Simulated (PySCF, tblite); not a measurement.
# CBrF₃: fragmentation of the cation

Wanted: fragmentation of the cation for CBrF₃ (`FC(F)(F)Br`).

Programs: tblite 0.8.0 and PySCF 2.14.0, with routines of our own; each step states its level. All values are computed. Atoms count from 0.

## 1. The starting structure

5 atoms, charge 0, multiplicity 1; geometry from: start built from the parent or by distance geometry.

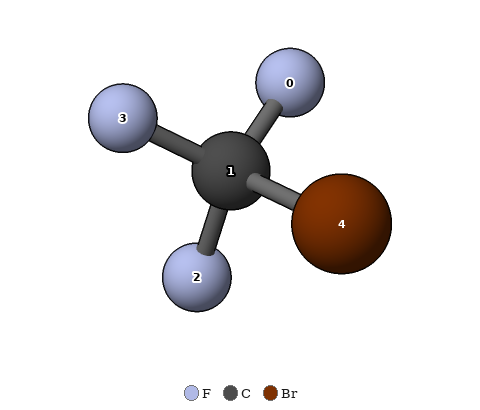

The starting geometry (fluorine light blue, carbon dark grey, bromine brown).

## 2. Geometry optimisation with GFN2-xTB

Job settings and geometry (Å):

```
{"job": {"kind": "relax", "xc": "GFN2-xTB", "basis": "xTB"}, "charge": 0, "multiplicity": 1}
F     -0.576500    -0.633100    -1.133700
C     -0.120700    -0.013700    -0.019300
F     -0.605400    -0.618800     1.139200
F     -0.505600     1.322100    -0.036400
Br     1.825500    -0.050800     0.015800
```

Launch:

```bash
> OMP_NUM_THREADS=1 python redox_run.py task.json out
```

One launch serves the whole session: the jobs run in the order shown.

The log of the run:

```text
step      E/eV     max force
  0    -555.15932    2.641
  1    -555.35413    1.417
  2    -555.40838    0.800
  3    -555.41765    0.335
  4    -555.42101    0.104
  5    -555.42187    0.079
  6    -555.42208    0.056
  7    -555.42227    0.023
  8    -555.42232    0.018
  9    -555.42233    0.016
 10    -555.42235    0.013
 11    -555.42236    0.008
```

Relaxation path:

```
step  energy from step 0 (eV)  largest force (eV/Å)
   0                   0.0000                2.6410
   1                  -0.1948                1.4169
   2                  -0.2491                0.7997
   3                  -0.2583                0.3349
   4                  -0.2617                0.1039
   5                  -0.2626                0.0788
   6                  -0.2628                0.0564
   7                  -0.2630                0.0234
   8                  -0.2630                0.0177
   9                  -0.2630                0.0156
  10                  -0.2630                0.0132
  11                  -0.2630                0.0082
```

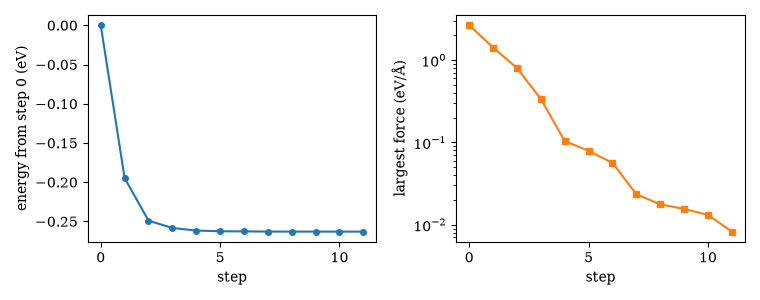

Energy and largest force along the relaxation.

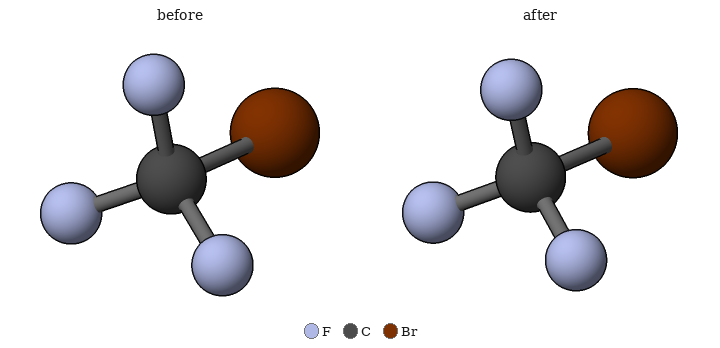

Before and after, at one scale.

Close pairs (by a distance rule), those that changed most:

```
  bond  before (Å)  after (Å)  change (Å)
 C1–F2       1.394      1.319      -0.075
 C1–F3       1.390      1.319      -0.071
 F0–C1       1.354      1.319      -0.035
C1–Br4       1.947      1.940      -0.007
```

The final coordinates are the input of the step that follows.

## 3. Harmonic vibrations with GFN2-xTB

Job settings and geometry (Å):

```
{"job": {"kind": "ir", "xc": "GFN2-xTB", "basis": "xTB"}, "charge": 0, "multiplicity": 1}
F     -0.574790    -0.612305    -1.078166
C     -0.112999     0.005052    -0.008369
F     -0.599433    -0.583614     1.066854
F     -0.521369     1.258889    -0.029802
Br     1.825834    -0.062316     0.015113
```

The log of the run:

```text
mode    cm-1     km/mol
  1     268.7      1.01
  2     269.0      1.01
  3     292.7     32.90
  4     479.0     17.79
  5     479.1     17.78
  6     654.6     56.67
  7     990.2    293.16
  8    1119.7    324.99
  9    1120.2    325.53
ZPE 33.932  H(298)-E 49.224  G(298)-E -41.052 kJ/mol  S 302.78 J/(mol K)
```

Which atoms move in the most intense modes:

```
cm⁻¹  km/mol                                atoms
 269     1.0                     F0 48 %, F2 31 %
 293    32.9  Br4 46 %, F3 17 %, F2 17 %, F0 16 %
 479    17.8   F3 34 %, F2 27 %, F0 27 %, C1 11 %
 479    17.8   F0 32 %, F2 32 %, F3 25 %, C1 11 %
 655    56.7   C1 35 %, F0 21 %, F2 21 %, F3 21 %
 990   293.2   C1 53 %, F3 16 %, F2 16 %, F0 16 %
1120   325.0            C1 72 %, F3 15 %, F2 13 %
1120   325.5                     C1 72 %, F0 19 %
```

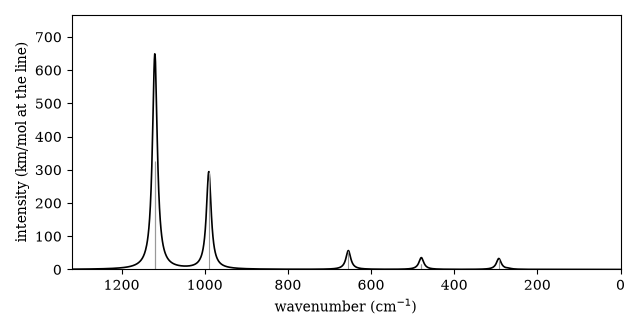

The infrared spectrum from these modes, unscaled. Lines are broadened to a width of 14 cm⁻¹ (Lorentzian).

## 4. Geometry optimisation at PBE0-D3(BJ)/def2-SVP

Job settings and geometry (Å):

```
{"job": {"xc": "PBE0", "basis": "def2-SVP", "d3": "d3bj", "grid": 1, "kind": "geom"}, "charge": 0, "multiplicity": 1}
F     -0.574790    -0.612305    -1.078166
C     -0.112999     0.005052    -0.008369
F     -0.599433    -0.583614     1.066854
F     -0.521369     1.258889    -0.029802
Br     1.825834    -0.062316     0.015113
```

The log of the run:

```text
step   0  E = -2910.59917094  max force = 0.003626
step   1  E = -2910.59920145  max force = 0.001317
step   2  E = -2910.59921309  max force = 0.000365
optimisation converged
```

Wall time 13 s (1 thread of Arm Neoverse N1, shared host).

Relaxation path:

```
step  energy from step 0 (eV)  largest force component (eV/Å)
   0                   0.0000                          0.1865
   1                  -0.0008                          0.0677
   2                  -0.0011                          0.0188
```

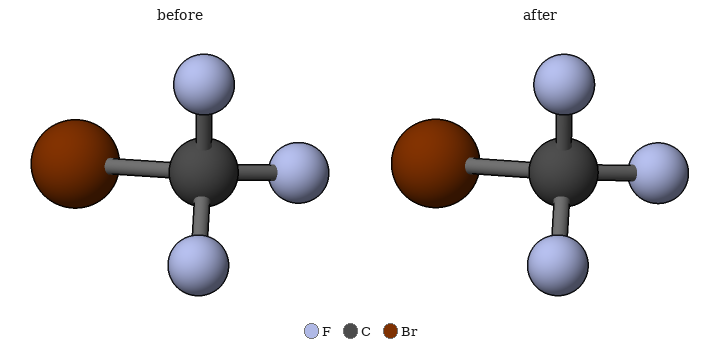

Before and after, at one scale.

Distances of close pairs at the start and the end, largest changes first:

```
  bond  before (Å)  after (Å)  change (Å)
C1–Br4       1.940      1.931      -0.009
 C1–F3       1.319      1.317      -0.002
 C1–F2       1.319      1.317      -0.001
 F0–C1       1.319      1.318      -0.001
```

Final coordinates:

```
F    -0.56979   -0.61152   -1.07921
C    -0.11206    0.00474   -0.00837
F    -0.59587   -0.58759    1.06439
F    -0.52270    1.25629   -0.02690
Br    1.81766   -0.05621    0.01573
```

```
                         at the end point                value
  point group (found at 0.08 Å tolerance)                  C3v
rotational constants (GHz, main isotopes)  5.787, 2.097, 2.097
                        dipole moment (D)                 0.30
```

## 5. Optimising the geometry with GFN2-xTB

This step treats CBrF3+ (doublet), labelled `FC(F)=[F+].[Br]` (the label fixes atoms and charge, not where charge and spin sit).

Job settings and geometry (Å):

```
{"job": {"kind": "relax", "xc": "GFN2-xTB", "basis": "xTB"}, "charge": 1, "multiplicity": 2}
F     -0.553500    -0.617600    -1.084500
C     -0.122800     0.013400    -0.031400
F     -0.578400    -0.595200     1.067600
F     -0.525200     1.270900    -0.047500
Br     1.814400    -0.060000     0.027100
```

The log of the run:

```text
step      E/eV     max force
  0    -537.87471    3.531
  1    -538.10098    2.453
  2    -538.38520    2.071
  3    -538.47791    1.026
  4    -538.52816    0.582
  5    -538.54860    0.469
  6    -538.57217    0.265
  7    -538.57421    0.083
  8    -538.57432    0.020
  9    -538.57435    0.021
 10    -538.57438    0.022
 11    -538.57442    0.021
 12    -538.57446    0.016
 13    -538.57448    0.010
 14    -538.57449    0.008
```

Relaxation path:

```
step  energy from step 0 (eV)  largest force (eV/Å)
   0                   0.0000                3.5310
   1                  -0.2263                2.4527
   2                  -0.5105                2.0713
   3                  -0.6032                1.0261
   4                  -0.6534                0.5823
   5                  -0.6739                0.4685
   6                  -0.6975                0.2652
   7                  -0.6995                0.0835
   8                  -0.6996                0.0198
   9                  -0.6996                0.0209
  10                  -0.6997                0.0222
  11                  -0.6997                0.0213
  12                  -0.6997                0.0156
  13                  -0.6998                0.0104
  14                  -0.6998                0.0081
```

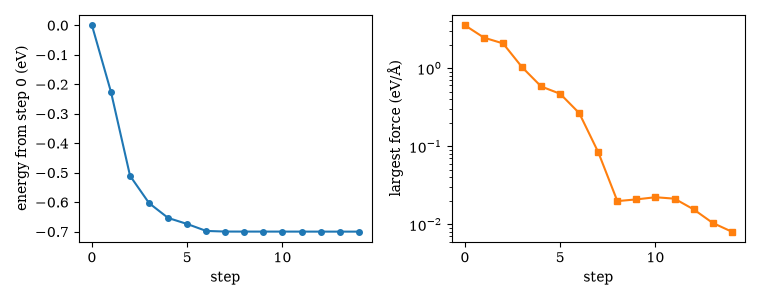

Energy and force, step by step.

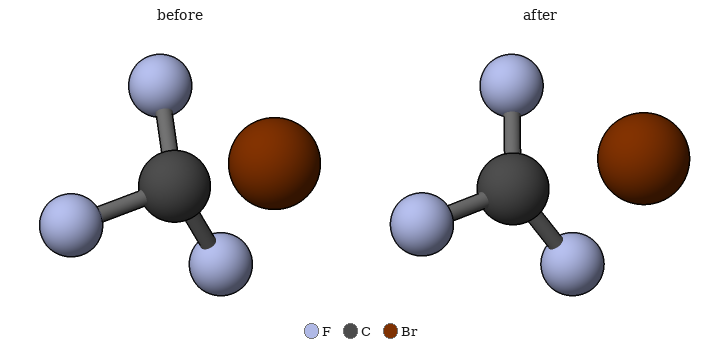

Before and after, at one scale.

Distances of close pairs at the start and the end, largest changes first:

```
  bond  before (Å)  after (Å)  change (Å)
C1–Br4       1.939      2.493      +0.554
 C1–F2       1.336      1.262      -0.074
 C1–F3       1.320      1.262      -0.058
 F0–C1       1.301      1.262      -0.039
```

The next job starts from the end point, and lists it.

## 6. Vibrational analysis with GFN2-xTB

Job settings and geometry (Å):

```
{"job": {"kind": "ir", "xc": "GFN2-xTB", "basis": "xTB"}, "charge": 1, "multiplicity": 2}
F     -0.575348    -0.619283    -1.092076
C     -0.365184     0.014014    -0.020818
F     -0.614063    -0.584841     1.061932
F     -0.537383     1.264120    -0.043806
Br     2.126464    -0.062599     0.026027
```

The log of the run:

```text
mode    cm-1     km/mol
  1     171.9      6.44
  2     186.3      0.39
  3     186.6      0.39
  4     477.5     19.55
  5     478.0     19.57
  6     573.2    332.42
  7     961.8    155.44
  8    1421.6    373.19
  9    1422.1    373.49
ZPE 35.164  H(298)-E 51.603  G(298)-E -43.869 kJ/mol  S 320.21 J/(mol K)
```

The strongest bands and the atoms that carry them (share of the mass-weighted mode):

```
cm⁻¹  km/mol                                atoms
 172     6.4  Br4 47 %, F3 14 %, F0 14 %, F2 14 %
 186     0.4                     F0 48 %, F2 38 %
 478    19.6   F3 38 %, F0 26 %, F2 25 %, C1 12 %
 478    19.6   F2 34 %, F0 33 %, F3 21 %, C1 11 %
 573   332.4   C1 70 %, F2 10 %, F0 10 %, F3 10 %
 962   155.4   F3 30 %, F2 30 %, F0 30 %, C1 10 %
1422   373.2            C1 71 %, F2 17 %, F0 11 %
1422   373.5                     C1 71 %, F3 19 %
```

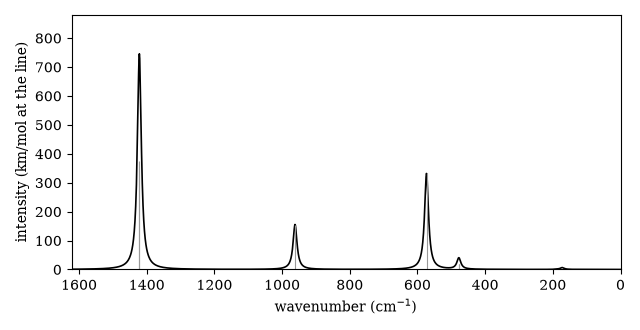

The infrared spectrum from these modes, unscaled. Lines are broadened to a width of 14 cm⁻¹ (Lorentzian).

## 7. Geometry optimisation at PBE0-D3(BJ)/def2-SVP

This step treats CBrF3+ (doublet), labelled `FC(F)=[F+].[Br]` (the label fixes atoms and charge, not where charge and spin sit).

Job settings and geometry (Å):

```
{"job": {"xc": "PBE0", "basis": "def2-SVP", "d3": "d3bj", "grid": 1, "kind": "geom"}, "charge": 1, "multiplicity": 2}
F     -0.569788    -0.611515    -1.079211
C     -0.112055     0.004737    -0.008374
F     -0.595871    -0.587594     1.064391
F     -0.522703     1.256287    -0.026904
Br     1.817660    -0.056209     0.015727
```

The log of the run:

```text
step   0  E = -2910.16184943  max force = 0.100066
step   1  E = -2910.17499964  max force = 0.025470
step   2  E = -2910.17582181  max force = 0.036178
step   3  E = -2910.17922667  max force = 0.012509
step   4  E = -2910.17949172  max force = 0.004496
step   5  E = -2910.17964950  max force = 0.004064
step   6  E = -2910.17996992  max force = 0.001424
step   7  E = -2910.18001526  max force = 0.000440
step   8  E = -2910.18002690  max force = 0.000218
optimisation converged
```

Wall time 70 s (1 thread of Arm Neoverse N1, shared host).

The steps of the relaxation:

```
step  energy from step 0 (eV)  largest force component (eV/Å)
   0                   0.0000                          5.1456
   1                  -0.3578                          1.3097
   2                  -0.3802                          1.8603
   3                  -0.4729                          0.6432
   4                  -0.4801                          0.2312
   5                  -0.4844                          0.2090
   6                  -0.4931                          0.0732
   7                  -0.4943                          0.0226
   8                  -0.4946                          0.0112
```

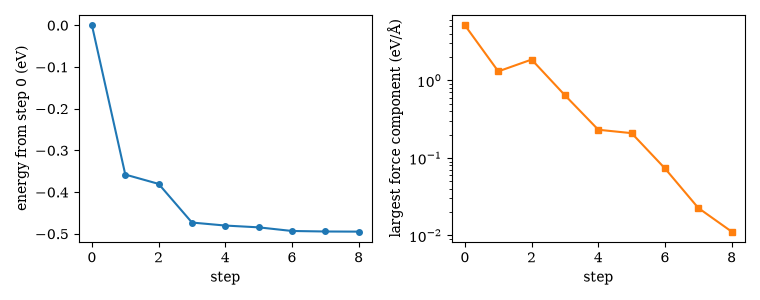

Energy and largest force along the relaxation.

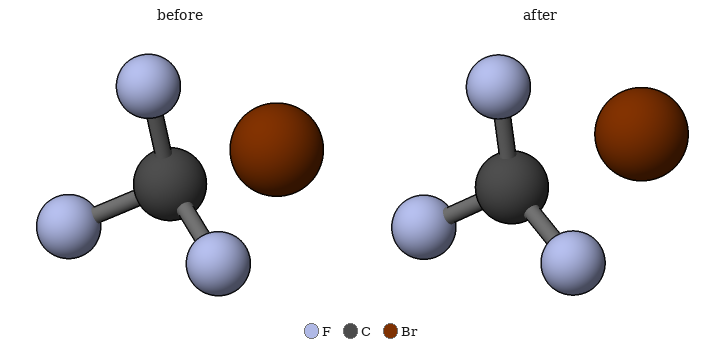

The geometry before (left) and after (right).

Distances of close pairs at the start and the end, largest changes first:

```
  bond  before (Å)  after (Å)  change (Å)
C1–Br4       1.931      2.343      +0.412
 F0–C1       1.318      1.261      -0.056
 C1–F2       1.317      1.261      -0.056
 C1–F3       1.317      1.264      -0.053
```

Final coordinates:

```xyz
5
charge 1, multiplicity 2
F    -0.54286   -0.65187   -1.07273
C    -0.31936   -0.00954   -0.01033
F    -0.57480   -0.61138    1.06851
F    -0.56811    1.22950   -0.03821
Br    2.02248    0.04899    0.01819
```

```
                         at the end point                value
  point group (found at 0.08 Å tolerance)                  C3v
rotational constants (GHz, main isotopes)  5.779, 1.790, 1.789
                                     ⟨S²⟩                0.754
```

## 8. Single point (CBrF3): wB97X-D3(BJ)/def2-TZVP

Geometry: PBE0-D3(BJ)/def2-SVP.

Job settings and geometry (Å):

```
{"job": {"kind": "sp", "xc": "wB97X", "basis": "def2-TZVP", "d3": "d3bj", "grid": 2}, "charge": 0, "multiplicity": 1}
F     -0.569788    -0.611515    -1.079211
C     -0.112055     0.004737    -0.008374
F     -0.595871    -0.587594     1.064391
F     -0.522703     1.256287    -0.026904
Br     1.817660    -0.056209     0.015727
```

The log of the run:

```text
coarse grid: 28416 points
cycle   1  E = -2911.6646925697  dE = -6.958e-02  |g| = 1.084e+00  |ddm| = 1.965e+00
cycle   2  E = -2911.6325041507  dE =  3.219e-02  |g| = 1.287e+00  |ddm| = 1.060e+00
cycle   3  E = -2911.8820143329  dE = -2.495e-01  |g| = 6.874e-02  |ddm| = 5.139e-01
cycle   4  E = -2911.8825922391  dE = -5.779e-04  |g| = 2.572e-02  |ddm| = 4.631e-02
cycle   5  E = -2911.8827098197  dE = -1.176e-04  |g| = 4.619e-03  |ddm| = 1.953e-02
cycle   6  E = -2911.8827195888  dE = -9.769e-06  |g| = 1.842e-03  |ddm| = 6.471e-03
final grid: 59096 points
cycle   7  E = -2911.8827285461  dE = -1.056e-06  |g| = 1.484e-03  |ddm| = 2.642e-03
cycle   8  E = -2911.8827287681  dE = -2.220e-07  |g| = 1.220e-03  |ddm| = 1.621e-03
cycle   9  E = -2911.8827290108  dE = -2.428e-07  |g| = 1.262e-04  |ddm| = 7.358e-04
cycle  10  E = -2911.8827290219  dE = -1.102e-08  |g| = 8.394e-05  |ddm| = 2.541e-04
cycle  11  E = -2911.8827290234  dE = -1.576e-09  |g| = 1.101e-05  |ddm| = 9.013e-05
converged SCF energy = -2911.8827290234
```

Wall time 11 s (1 thread of Arm Neoverse N1, shared host); peak memory 0.61 GiB.

(Continued in part 2 of 3.)
